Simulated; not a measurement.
# Single-point calculation, with input and output: CH4FOSi

- system: CH4FOSi, multiplicity 2
- method: PBE/def2-SVP, UKS

The geometry was optimised with PBE0/def2-SVP.

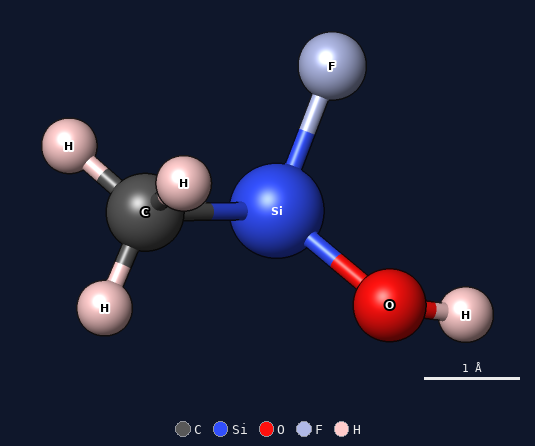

**Figure 1.** The structure (ball-and-stick view, seen at a tilt). Bond lengths as drawn: C–H 1.10 Å, C–Si 1.87 Å, F–Si 1.64 Å, H–O 0.96 Å and O–Si 1.66 Å.

### Input
```yaml
basis:
  gaussian:
    orbitals: def2-SVP
crystal:
  periodic: [false, false, false]
  atoms:
    - {symbol: C, position_ang: [-1.153291, -0.168912, 0.510588]}
    - {symbol: Si, position_ang: [0.562571, 0.286833, -0.067565]}
    - {symbol: O, position_ang: [1.017092, -0.876365, -1.163294]}
    - {symbol: F, position_ang: [1.573246, 0.227535, 1.217711]}
    - {symbol: H, position_ang: [-1.866361, -0.134146, -0.325659]}
    - {symbol: H, position_ang: [-1.495994, 0.514410, 1.300607]}
    - {symbol: H, position_ang: [-1.129380, -1.195190, 0.912722]}
    - {symbol: H, position_ang: [1.891417, -0.798164, -1.557210]}
magnetization:
  spin_polarized: true
  initial_magnetization: 1
hamiltonian:
  xc: {name: PBE}
```

Hardware: 1 thread of Intel Xeon @ 2.50GHz (Skylake/Cascade Lake), 32 GiB of memory available, shared host.

Launch command:
```bash
dft run molecule.yaml --threads 1 --pin off --max-ram 3480MiB --events-out events.jsonl --progress --plain --runs-dir runs
```

### Output
```
Functional definition: PBE
  name "PBE"
  parameter kappa = 0.804
  parameter beta = 0.06672455060314922
  exchange = pbe_x(kappa = kappa, mu = beta*pi^2/3)
  correlation = pbe_c(beta = beta)
877 factors; their error is unknown
mean field evaluation 1: about -13716.0882 eV, gradient 5.4e1 eV
mean field evaluation 2: about -13679.1254 eV, gradient 1.0e2 eV
mean field evaluation 4: about -13727.8494 eV, gradient 7.1e0 eV
mean field evaluation 8: about -13728.0436 eV, gradient 1.8e-1 eV
mean field evaluation 16: about -13727.9901 eV, gradient 4.8e-5 eV
mean field -13727.99008474 eV, -504.4943304483 hartree, gradient 4.8e-5 eV, S^2 0.751219; 0 other end points of the search recorded, 0 dependent functions left out
reference -13727.99011743 eV, -504.4943316495 hartree; 21, 20 occupied and 59, 60 virtual orbitals, 877 factors
Total energy: -13727.99011743 eV, -504.4943316495 hartree
```

### Summary

```csv
quantity,value
outcome,converged
total energy,−504.494332 hartree
basis functions,80
⟨S²⟩,0.751
SCF solution under orbital rotations,stable
wall time,2.5 s
peak memory,0.14 GiB
```
